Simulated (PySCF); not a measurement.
# C7H9ClF2O (SMILES C=C[C@](CC)(C(=O)Cl)C(F)F): what the fields show

```xyz
20

C     1.3881   -1.3994    1.6275
C     0.8054   -1.4619    0.4465
C    -0.0117   -0.3708   -0.2155
C    -0.0919    0.9207    0.6249
C    -0.9214    2.0296   -0.0147
C    -1.4165   -0.8874   -0.4501
O    -2.0378   -0.8633   -1.4587
Cl   -2.1231   -1.5584    1.0127
C     0.6022   -0.0673   -1.5999
F     0.8570   -1.2051   -2.2822
F     1.7907    0.5629   -1.4620
H     1.3335   -0.5417    2.2740
H     1.9560   -2.2345    1.9991
H     0.9008   -2.3532   -0.1590
H     0.9262    1.2783    0.7873
H    -0.5273    0.6589    1.5901
H    -0.4407    2.4225   -0.9066
H    -1.0289    2.8483    0.6928
H    -1.9155    1.6776   -0.2801
H    -0.0502    0.5547   -2.2291
```

Geometry: GFN2-xTB.

Computed with PBE0/pcSseg-1, SCF density, gas phase, non-relativistic (PySCF).

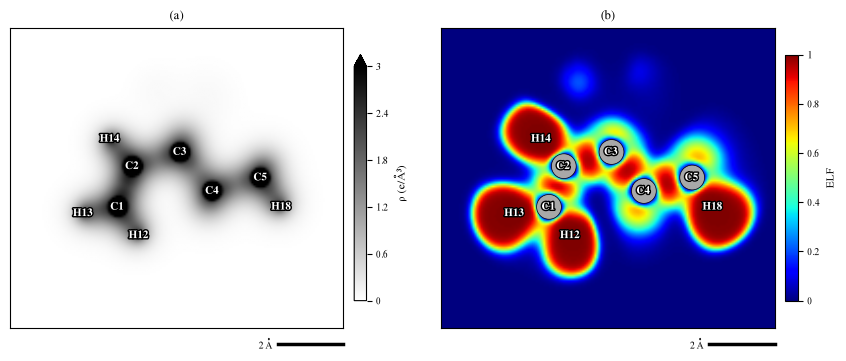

Figure 1. (a) total electron density; (b) electron localisation function on the plane of atoms C3, C2 and H14. Grey discs cover the atomic cores in the ELF map.

### Describe what can be read from this map.

- The plane passes through C and H nuclei.
- C–C (1.32 Å): the density is about 2.3 e/Å³ at the midpoint; the ELF peaks at about 0.95 between the atoms: a multiple bond.
- C–H (1.08 Å): ρ is about 2 e/Å³ halfway; the ELF climbs to about 1 towards the hydrogen, as it does in any bond to H: an ordinary covalent bond to hydrogen.
- C–C (1.52 Å): the density is about 1.7 e/Å³ at the midpoint; the ELF peaks at about 0.95 between the atoms, as expected for a shared electron pair.

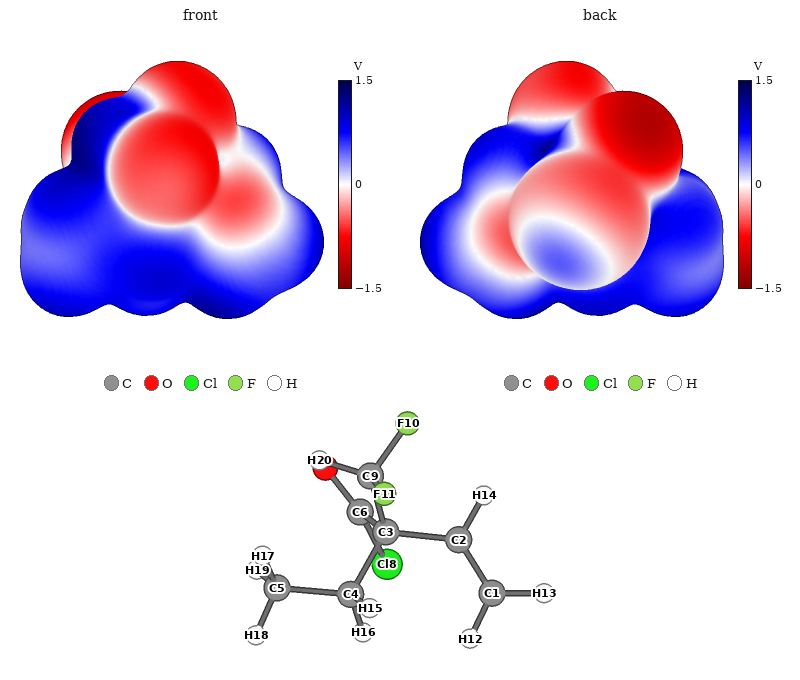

Figure 2. The electrostatic potential painted on the density surface at 0.002 e/bohr³, seen from the front and from behind; red is negative and blue positive. The bare structure is drawn below in the same view.

### Where is the surface potential most negative and most positive?

The most negative region (about −1.2 V, or −28 kcal/mol for a unit charge) lies over O7, the most positive (about +1.2 V, or +28 kcal/mol for a unit charge) over H17 and H20. Cl8 shows a σ-hole: about +0.5 V, or +12 kcal/mol for a unit charge at the tip opposite its bond, against about −0.2 V on its flanks. O7 is a likely acceptor of a hydrogen bond.

### What dipole moment does the calculation give?

Its dipole moment is 2.74 D.

Time and hardware: the PBE0/pcSseg-1 NMR shielding run behind this (20 atoms in its input) took 71 s on one thread of Arm Neoverse V1, with a peak memory of 1.1 GiB. The host was shared with other jobs, which can slow a run.
